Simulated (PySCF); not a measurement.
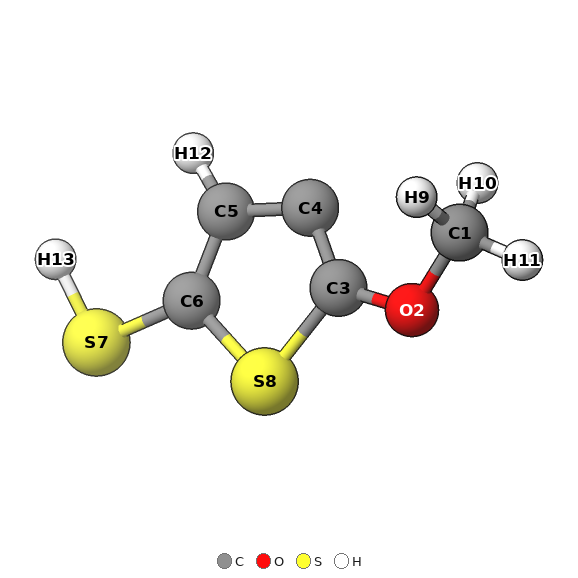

Charge 0, doublet. The geometry was computed by an optimisation with GFN2-xTB. No frequency run is at hand to confirm it as a minimum. Method: UKS B3LYP, pcH-1 on C H O S, non-relativistic (PySCF 2.14.0).

Give the isotropic hyperfine couplings (Fermi-contact term alone) of C1, O2, C3, C4, C5, C6, S7, S8, H9, H10, H11, H12, H13.

```json
{"atom": "C1", "isotope": "13C", "a_iso (MHz)": "2.7"}
{"atom": "O2", "isotope": "17O", "a_iso (MHz)": "−8.8"}
{"atom": "C3", "isotope": "13C", "a_iso (MHz)": "13.8"}
{"atom": "C4", "isotope": "13C", "a_iso (MHz)": "372.0"}
{"atom": "C5", "isotope": "13C", "a_iso (MHz)": "25.0"}
{"atom": "C6", "isotope": "13C", "a_iso (MHz)": "70.8"}
{"atom": "S7", "isotope": "33S", "a_iso (MHz)": "0.1"}
{"atom": "S8", "isotope": "33S", "a_iso (MHz)": "−0.1"}
{"atom": "H9", "isotope": "1H", "a_iso (MHz)": "−1.4"}
{"atom": "H10", "isotope": "1H", "a_iso (MHz)": "9.7"}
{"atom": "H11", "isotope": "1H", "a_iso (MHz)": "1.6"}
{"atom": "H12", "isotope": "1H", "a_iso (MHz)": "21.7"}
{"atom": "H13", "isotope": "1H", "a_iso (MHz)": "0.0"}
```

The PySCF run behind this (13 atoms in its input) took 78 s on one thread of Arm Neoverse V2, with a peak memory of 0.96 GiB. The host was shared, so the time is rough.
